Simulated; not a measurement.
**Ca32O32Si: geometry relaxation (part 1 of 3)**

Ca32O32Si (defect cell, 65 atoms in the cell), computed with DFT, PBEsol, PAW, plane waves.

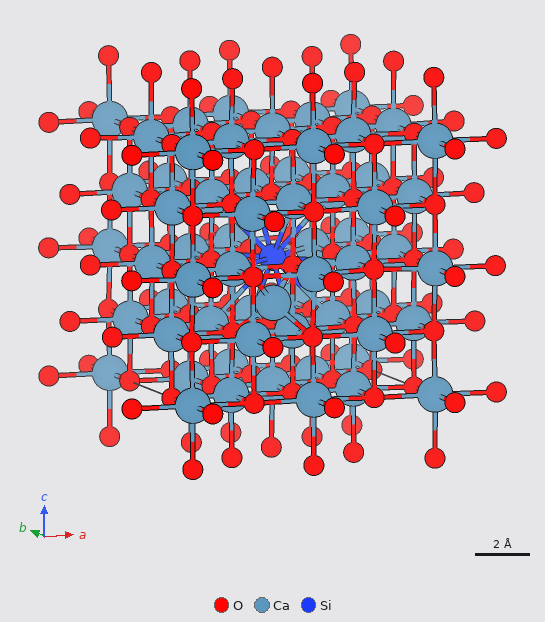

The structure as given in the input (ball-and-stick view of the cell of the calculation, seen slightly off an axis; bonded neighbours outside the cell are drawn too).

## Results in brief

- outcome: converged
- electrons treated: 516
- free energy: −76069.6154 eV
- Fermi energy: 12.036 eV
- net moment of the cell: 1.99 μB
- largest force (length of the vector) at the end: 0.025 eV/Å
- hardware: 12 threads of AMD EPYC, 24 GiB of memory available, shared host
- wall time: 4.4 min (CPU time 48 min)
- peak memory: 3.1 GiB

Warnings of the run: some starting moments were not kept. The k-point mesh is coarse for a cell of this size, so the results may not be converged.

## The input
```yaml
crystal:
  lattice:
    - [9.535200, 0.000000, 0.000000]
    - [0.000000, 9.535200, 0.000000]
    - [0.000000, 0.000000, 9.535200]
  atoms:
    - { symbol: O, position: [0.253227, 0.997509, 0.999948] }
    - { symbol: O, position: [0.250624, 0.001687, 0.497759], spin: 0.133 }
    - { symbol: O, position: [0.252149, 0.502289, 0.002702] }
    - { symbol: O, position: [0.248181, 0.501077, 0.498087], spin: 0.133 }
    - { symbol: O, position: [0.748922, 0.998449, 0.000075] }
    - { symbol: O, position: [0.749117, 0.001456, 0.505083] }
    - { symbol: O, position: [0.748659, 0.498369, 0.003088] }
    - { symbol: O, position: [0.749945, 0.502907, 0.501528], spin: 0.133 }
    - { symbol: O, position: [0.000056, 0.249891, 0.998657] }
    - { symbol: O, position: [0.000025, 0.249093, 0.500367] }
    - { symbol: O, position: [0.997677, 0.750537, 0.001592] }
    - { symbol: O, position: [0.997678, 0.751151, 0.498852] }
    - { symbol: O, position: [0.500398, 0.254559, 0.996314] }
    - { symbol: O, position: [0.499743, 0.250243, 0.498482], spin: 0.133 }
    - { symbol: O, position: [0.500349, 0.752087, 0.003346] }
    - { symbol: O, position: [0.496968, 0.753715, 0.499430], spin: 0.133 }
    - { symbol: O, position: [0.997264, 0.004301, 0.251066] }
    - { symbol: O, position: [0.999232, 0.995714, 0.750555] }
    - { symbol: O, position: [0.002458, 0.503125, 0.249719] }
    - { symbol: O, position: [0.999525, 0.498958, 0.750157] }
    - { symbol: O, position: [0.495989, 0.002137, 0.250489], spin: 0.133 }
    - { symbol: O, position: [0.501154, 0.001260, 0.743530] }
    - { symbol: O, position: [0.500815, 0.500798, 0.248722], spin: 0.133 }
    - { symbol: O, position: [0.496465, 0.500552, 0.750649], spin: 0.133 }
    - { symbol: O, position: [0.250776, 0.249067, 0.247278], spin: 0.133 }
    - { symbol: O, position: [0.247806, 0.249128, 0.753320] }
    - { symbol: O, position: [0.245492, 0.749083, 0.252908] }
    - { symbol: O, position: [0.251658, 0.749274, 0.748289] }
    - { symbol: O, position: [0.754073, 0.248461, 0.250244] }
    - { symbol: O, position: [0.750475, 0.249220, 0.751778] }
    - { symbol: O, position: [0.749974, 0.747558, 0.247927] }
    - { symbol: O, position: [0.750515, 0.750399, 0.748330] }
    - { symbol: Ca, position: [0.001156, 0.998979, 0.001553] }
    - { symbol: Ca, position: [0.002202, 0.999434, 0.498906] }
    - { symbol: Ca, position: [0.000806, 0.499907, 0.995604] }
    - { symbol: Ca, position: [0.004170, 0.498084, 0.499761] }
    - { symbol: Ca, position: [0.501118, 0.001685, 0.003194] }
    - { symbol: Ca, position: [0.503326, 0.997405, 0.498026], spin: 0.133 }
    - { symbol: Ca, position: [0.501716, 0.500118, 0.999251] }
    - { symbol: Ca, position: [0.246837, 0.254765, 0.000416] }
    - { symbol: Ca, position: [0.252298, 0.250899, 0.497510], spin: 0.133 }
    - { symbol: Ca, position: [0.249877, 0.753777, 0.999906] }
    - { symbol: Ca, position: [0.249909, 0.750588, 0.501982] }
    - { symbol: Ca, position: [0.748687, 0.248444, 0.003423] }
    - { symbol: Ca, position: [0.748358, 0.249790, 0.500187] }
    - { symbol: Ca, position: [0.751354, 0.747767, 0.998506] }
    - { symbol: Ca, position: [0.750828, 0.749435, 0.502721] }
    - { symbol: Ca, position: [0.251073, 0.002093, 0.251861], spin: 0.133 }
    - { symbol: Ca, position: [0.247074, 0.001145, 0.747424] }
    - { symbol: Ca, position: [0.248119, 0.502466, 0.248514] }
    - { symbol: Ca, position: [0.249788, 0.496173, 0.750137] }
    - { symbol: Ca, position: [0.751884, 0.000368, 0.251223] }
    - { symbol: Ca, position: [0.752336, 0.996002, 0.751099] }
    - { symbol: Ca, position: [0.749777, 0.501297, 0.249489] }
    - { symbol: Ca, position: [0.750298, 0.500658, 0.748843] }
    - { symbol: Ca, position: [0.998281, 0.250539, 0.250747] }
    - { symbol: Ca, position: [0.001104, 0.245178, 0.751275] }
    - { symbol: Ca, position: [0.001648, 0.752228, 0.247687] }
    - { symbol: Ca, position: [0.997720, 0.752327, 0.750535] }
    - { symbol: Ca, position: [0.498456, 0.251657, 0.243596], spin: 0.133 }
    - { symbol: Ca, position: [0.505028, 0.253624, 0.752126] }
    - { symbol: Ca, position: [0.503107, 0.751090, 0.248417] }
    - { symbol: Ca, position: [0.501750, 0.747834, 0.750867] }
    - { symbol: Ca, position: [0.375230, 0.123874, 0.374261], spin: 0.133 }
    - { symbol: Si, position: [0.500734, 0.496590, 0.500227], spin: 0.133 }
  symmetry: { detect: false }
kpoints:
  mp_grid: { grid: [1, 1, 1], shift: [0.25, 0.25, 0.25] }
hamiltonian:
  xc: pbesol
magnetization:
  spin_polarized: true
scf:
  occupations: { method: fermi_dirac, width: 0.01 }
relax:
  f_tol: 0.03
  max_steps: 80
  escape_saddle: false
  adjacent_minimum: "off"
output:
  forces: true
  eigenvalues: true
  populations: true
  write_density: true
  write_potential: true
  elf: true
  volumetric_format: npy
```

Command:
```bash
dft run in.yaml --threads 12 --pin off --max-ram 22800MiB --runs-dir r --events-out ev --progress --plain
```

## What the program printed
```
Pseudopotentials: kind: paw
Functional definition: PBEsol
  exchange = pbesol_x
  correlation = pbesol_c
Crystal: 65 atoms, lattice volume = 866.941 Å³
Basis set: ecut = 420 eV, 16879 PW (Γ), exchange–correlation on 128×128×128 points (8 copies of the dense FFT grid, shifted against one another)
Bands: 324, of which v1, the nominal top of the filled ones, is band 258 counted from 1 (257 counted from 0)
Symmetry: 1 space group operations
k-points: 1
Non-local potential: O, projectors of the file, l = 0: 2, l = 1: 2, l = 2: 1
Non-local potential: Ca, projectors of the file, l = 0: 3, l = 1: 2, l = 2: 2
Non-local potential: Si, projectors of the file, l = 0: 2, l = 1: 2, l = 2: 2
PAW form: soft (Blöchl's): semilocal exchange-correlation on the pseudo side does not see the compensation charge
PAW frozen core: O, regenerated for the run's functional, and the local potential with it (the file was generated under x = pbe(κ = 0.804, μ = 0.2195149727645171), c = pbe(β = 0.06672455060314922))
PAW frozen core: Ca, regenerated for the run's functional, and the local potential with it (the file was generated under x = pbe(κ = 0.804, μ = 0.2195149727645171), c = pbe(β = 0.06672455060314922))
PAW frozen core: Si, regenerated for the run's functional, and the local potential with it (the file was generated under x = pbe(κ = 0.804, μ = 0.2195149727645171), c = pbe(β = 0.06672455060314922))
PAW one-centre angular grid: O, 110 points (default); XC on 64 Gauss nodes
PAW one-centre angular grid: Ca, 110 points (default); XC on 64 Gauss nodes
PAW one-centre angular grid: Si, 110 points (default); XC on 64 Gauss nodes
Initial density: superposition of atomic densities (chi_scale 0.1, normalization cell, long waves kept (reshape's long-wave potential 0.42 eV rms))
Starting moments: Σ|m| = 1.995 μB on 15 of 65 sites
Initial wavefunctions: pseudopotential atomic-orbital guess
Functional: x = pbesol(κ = 0.804, μ = 0.12345679012345678), c = pbesol(β = 0.046)
SCF iter   1: F=—  HF=-76129.830787 eV  |F-HF|=—  |Δ(HF+E_count)|=         —  Δρ=9.33e-2 (↑8.91e-2 ↓9.33e-2)  dr2=7.88e2  dr2_m=3.20e-1  M=1.597 μB ∫|m|=1.728 μB  β_m=0.30  ethr=3.10e-3  ⟨swp⟩=10.0  Hψ=4184  notcnv=0  defer=105
preconditioner: auto → Resta (q_TF=auto, 2.502 Å⁻¹)  ε∞=3.7  [insulator: Δε(μ)=0.027 eV  Ē_g=16.116 eV  σ=0.010 eV  W_gap=0.59  n_scr=250 (ndim 8)  ℏωp=26.6 eV  f_vac=0.000  D(μ)=32.90/eV (n_scr^D=250)  ε∞_Penn≈3.7]
spin=Collinear: Resta preconditioning applied to the charge; magnetization (m = ρ↑ − ρ↓) channel mixes plain (no charge-response kernel on spin).
SCF iter   2: F=—  HF=-76075.775073 eV  |F-HF|=—  |Δ(HF+E_count)|=    5.41e1  Δρ=3.42e-2 (↑3.15e-2 ↓3.42e-2)  dr2=5.38e1  dr2_m=1.42e-1  M=0.623 μB ∫|m|=0.696 μB  β_m=0.30  ethr=3.10e-3  ⟨swp⟩=9.5  Hψ=1500  notcnv=0  defer=116
preconditioner: auto → Kerker (q_TF=auto, 2.502 Å⁻¹)  [metal: Δε(μ)=0.002 eV  Ē_g=17.137 eV  σ=0.010 eV  W_gap=0.05  n_scr=250 (ndim 8)  ℏωp=26.8 eV  f_vac=0.000  D(μ)=77.08/eV (n_scr^D=948)]
spin=Collinear: Kerker preconditioning applied to the charge; magnetization (m = ρ↑ − ρ↓) channel mixes plain (no charge-response kernel on spin).
SCF iter   3: F=—  HF=-76067.704548 eV  |F-HF|=—  |Δ(HF+E_count)|=    8.07e0  Δρ=2.02e-2 (↑1.88e-2 ↓2.02e-2)  dr2=2.13e1  dr2_m=6.68e-2  M=1.032 μB ∫|m|=1.067 μB  β_m=0.30  ethr=3.10e-3  ⟨swp⟩=5.5  Hψ=1060  notcnv=0  defer=114
SCF iter   4: F=—  HF=-76064.002626 eV  |F-HF|=—  |Δ(HF+E_count)|=    3.70e0  Δρ=1.30e-2 (↑1.30e-2 ↓1.03e-2)  dr2=5.80e0  dr2_m=7.69e-2  M=1.646 μB ∫|m|=1.689 μB  β_m=0.30  ethr=3.10e-3  ⟨swp⟩=4.0  Hψ=1298  notcnv=0  defer=118
SCF iter   5: F=—  HF=-76063.073161 eV  |F-HF|=—  |Δ(HF+E_count)|=   9.29e-1  Δρ=4.99e-3 (↑4.99e-3 ↓4.86e-3)  dr2=9.50e-1  dr2_m=5.02e-2  M=1.982 μB ∫|m|=2.009 μB  β_m=0.30  ethr=1.12e-3  ⟨swp⟩=8.5  Hψ=960  notcnv=0  defer=116
SCF iter   6: F=—  HF=-76063.060644 eV  |F-HF|=—  |Δ(HF+E_count)|=   1.25e-2  Δρ=3.30e-3 (↑3.30e-3 ↓3.14e-3)  dr2=3.23e-1  dr2_m=2.90e-2  M=1.999 μB ∫|m|=2.027 μB  β_m=0.30  ethr=1.84e-4  ⟨swp⟩=7.5  Hψ=1002  notcnv=0  defer=116
Mixer restart at iter 6: flushing history
spin-set hold released at iteration 6 (site moments contracting): the magnetisation degrees of freedom join the quasi-Newton model from the next iteration; the mixer history was flushed
SCF iter   7: F=—  HF=-76063.075832 eV  |F-HF|=—  |Δ(HF+E_count)|=   1.52e-2  Δρ=2.39e-3 (↑2.39e-3 ↓2.31e-3)  dr2=2.17e-1  dr2_m=1.58e-2  M=2.000 μB ∫|m|=2.033 μB  β_m=0.65  ethr=6.25e-5  ⟨swp⟩=5.0  Hψ=895  notcnv=0  defer=118
preconditioner: auto → Resta (q_TF=auto, 2.502 Å⁻¹)  ε∞=3.5  [insulator: Δε(μ)=0.188 eV  Ē_g=17.128 eV  σ=0.010 eV  W_gap=1.00  n_scr=250 (ndim 8)  ℏωp=26.8 eV  f_vac=0.000  D(μ)=0.02/eV (n_scr^D=0)  ε∞_Penn≈3.5]
spin=Collinear: Resta preconditioning applied to the charge; magnetization (m = ρ↑ − ρ↓) channel mixes plain (no charge-response kernel on spin).
SCF iter   8: F=—  HF=-76063.092601 eV  |F-HF|=—  |Δ(HF+E_count)|=   1.68e-2  Δρ=7.91e-4 (↑6.68e-4 ↓7.91e-4)  dr2=2.26e-2  dr2_m=5.69e-4  M=2.000 μB ∫|m|=2.063 μB  β_m=0.71  ethr=4.20e-5  ⟨swp⟩=9.5  Hψ=1100  notcnv=0  defer=119
SCF iter   9: F=—  HF=-76063.091972 eV  |F-HF|=—  |Δ(HF+E_count)|=   6.29e-4  Δρ=4.77e-4 (↑4.77e-4 ↓3.99e-4)  dr2=6.49e-3  dr2_m=9.02e-5  M=2.000 μB ∫|m|=2.073 μB  β_m=0.66  ethr=4.38e-6  ⟨swp⟩=8.0  Hψ=1156  notcnv=0  defer=118
SCF iter  10: F=—  HF=-76063.095922 eV  |F-HF|=—  |Δ(HF+E_count)|=   3.95e-3  Δρ=1.75e-4 (↑1.67e-4 ↓1.75e-4)  dr2=8.71e-4  dr2_m=2.62e-5  M=2.000 μB ∫|m|=2.075 μB  β_m=0.64  ethr=1.26e-6  ⟨swp⟩=5.5  Hψ=891  notcnv=0  defer=119
SCF iter  11: F=—  HF=-76063.095851 eV  |F-HF|=—  |Δ(HF+E_count)|=   7.17e-5  Δρ=4.70e-5 (↑4.67e-5 ↓4.70e-5)  dr2=7.12e-5  dr2_m=2.00e-6  M=2.000 μB ∫|m|=2.075 μB  β_m=0.70  ethr=1.69e-7  ⟨swp⟩=3.0  Hψ=1025  notcnv=0  defer=116
SCF iter  12: F=—  HF=-76063.095864 eV  |F-HF|=—  |Δ(HF+E_count)|=   1.35e-5  Δρ=2.92e-5 (↑2.90e-5 ↓2.92e-5)  dr2=2.66e-5  dr2_m=1.31e-7  M=2.000 μB ∫|m|=2.075 μB  β_m=0.59  ethr=4.36e-9  ⟨swp⟩=25.5  Hψ=7241  notcnv=0
SCF iter  13: F=-76063.095861 eV  HF=-76063.095860 eV  |F-HF|=2.61e-7  |Δ(HF+E_count)|=   3.55e-6  Δρ=7.26e-6 (↑7.26e-6 ↓6.78e-6)  dr2=1.14e-6  dr2_m=5.43e-8  M=2.000 μB ∫|m|=2.075 μB  ethr=4.36e-9  ⟨swp⟩=11.5  Hψ=5095  notcnv=0
SCF 1 converged in 13 iterations: F = -76063.095861 eV  dr2 = 1.14e-6
  greatest PAW one-centre occupation: 0.996 electrons in one spin orbital (limit 2), on the Ca atom at site 63 (counted from 0), in its partial waves of l = 0
relax step   1: F+E_penalty+E_count = -76063.09586070 eV  Δ(F+E_penalty+E_count) = +0.000e0 eV  max|allowed force component| = 4.763e0 eV/Å  Δτ_max = 0.0000 Å  (13 SCF iters, dr2 threshold 2.25e-5 eV, accepted)
Initial density: handed on by an earlier stage of this run
Starting moments: Σ|m| = 1.995 μB on 15 of 65 sites; this step starts from the density that it was given
Initial wavefunctions: those handed on with the density
iter 1 solved again at ethr=1.11e-3 eV; its pass at ethr=3.10e-3 eV (dr2=5.74e0 eV) is discarded
SCF iter   1: F=—  HF=-76068.189971 eV  |F-HF|=—  |Δ(HF+E_count)|=         —  Δρ=8.40e-3 (↑8.40e-3 ↓5.25e-3)  dr2=5.71e0  dr2_m=6.72e-2  M=1.995 μB ∫|m|=2.115 μB  β_m=0.30  ethr=1.11e-3  ⟨swp⟩=1.0  Hψ=2959  notcnv=0  defer=110
preconditioner: auto → Resta (q_TF=auto, 2.502 Å⁻¹)  ε∞=3.5  [insulator: Δε(μ)=0.124 eV  Ē_g=16.894 eV  σ=0.010 eV  W_gap=1.00  n_scr=250 (ndim 8)  ℏωp=26.8 eV  f_vac=0.000  D(μ)=0.49/eV (n_scr^D=0)  ε∞_Penn≈3.5]
spin=Collinear: Resta preconditioning applied to the charge; magnetization (m = ρ↑ − ρ↓) channel mixes plain (no charge-response kernel on spin).
SCF iter   2: F=—  HF=-76067.214178 eV  |F-HF|=—  |Δ(HF+E_count)|=   9.76e-1  Δρ=4.41e-3 (↑4.41e-3 ↓2.94e-3)  dr2=1.52e0  dr2_m=1.74e-2  M=1.999 μB ∫|m|=2.113 μB  β_m=0.45  ethr=1.11e-3  ⟨swp⟩=3.0  Hψ=823  notcnv=0  defer=110
SCF iter   3: F=—  HF=-76066.864875 eV  |F-HF|=—  |Δ(HF+E_count)|=   3.49e-1  Δρ=1.44e-3 (↑1.44e-3 ↓1.21e-3)  dr2=6.04e-2  dr2_m=1.63e-3  M=2.000 μB ∫|m|=2.129 μB  β_m=0.50  ethr=2.95e-4  ⟨swp⟩=5.0  Hψ=1030  notcnv=0  defer=116
SCF iter   4: F=—  HF=-76066.853228 eV  |F-HF|=—  |Δ(HF+E_count)|=   1.16e-2  Δρ=7.09e-4 (↑7.09e-4 ↓6.11e-4)  dr2=1.40e-2  dr2_m=2.41e-4  M=2.000 μB ∫|m|=2.130 μB  β_m=0.56  ethr=1.17e-5  ⟨swp⟩=3.0  Hψ=1281  notcnv=0  defer=122
relax step   2: F+E_penalty+E_count = -76066.84953099 eV  Δ(F+E_penalty+E_count) = -3.754e0 eV  max|allowed force component| = 1.754e0 eV/Å  Δτ_max = 0.1950 Å  (8 SCF iters, dr2 threshold 1.00e-4 eV, accepted)
preconditioner: auto → Resta (q_TF=auto, 2.502 Å⁻¹)  ε∞=3.5  [insulator: Δε(μ)=0.066 eV  Ē_g=16.888 eV  σ=0.010 eV  W_gap=0.93  n_scr=250 (ndim 8)  ℏωp=26.8 eV  f_vac=0.000  D(μ)=9.17/eV (n_scr^D=32)  ε∞_Penn≈3.5]
spin=Collinear: Resta preconditioning applied to the charge; magnetization (m = ρ↑ − ρ↓) channel mixes plain (no charge-response kernel on spin).
relax step   3: F+E_penalty+E_count = -76068.07180240 eV  Δ(F+E_penalty+E_count) = -1.222e0 eV  max|allowed force component| = 7.478e-1 eV/Å  Δτ_max = 0.1723 Å  (7 SCF iters, dr2 threshold 1.00e-4 eV, accepted)
preconditioner: auto → Resta (q_TF=auto, 2.502 Å⁻¹)  ε∞=3.5  [insulator: Δε(μ)=0.092 eV  Ē_g=16.882 eV  σ=0.010 eV  W_gap=0.98  n_scr=250 (ndim 8)  ℏωp=26.8 eV  f_vac=0.000  D(μ)=2.57/eV (n_scr^D=6)  ε∞_Penn≈3.5]
spin=Collinear: Resta preconditioning applied to the charge; magnetization (m = ρ↑ − ρ↓) channel mixes plain (no charge-response kernel on spin).
relax step   4: F+E_penalty+E_count = -76068.40184111 eV  Δ(F+E_penalty+E_count) = -3.300e-1 eV  max|allowed force component| = 3.631e-1 eV/Å  Δτ_max = 0.0820 Å  (7 SCF iters, dr2 threshold 7.58e-5 eV, accepted)
preconditioner: auto → Resta (q_TF=auto, 2.502 Å⁻¹)  ε∞=3.5  [insulator: Δε(μ)=0.144 eV  Ē_g=16.876 eV  σ=0.010 eV  W_gap=1.00  n_scr=250 (ndim 8)  ℏωp=26.8 eV  f_vac=0.000  D(μ)=0.25/eV (n_scr^D=0)  ε∞_Penn≈3.5]
spin=Collinear: Resta preconditioning applied to the charge; magnetization (m = ρ↑ − ρ↓) channel mixes plain (no charge-response kernel on spin).
```
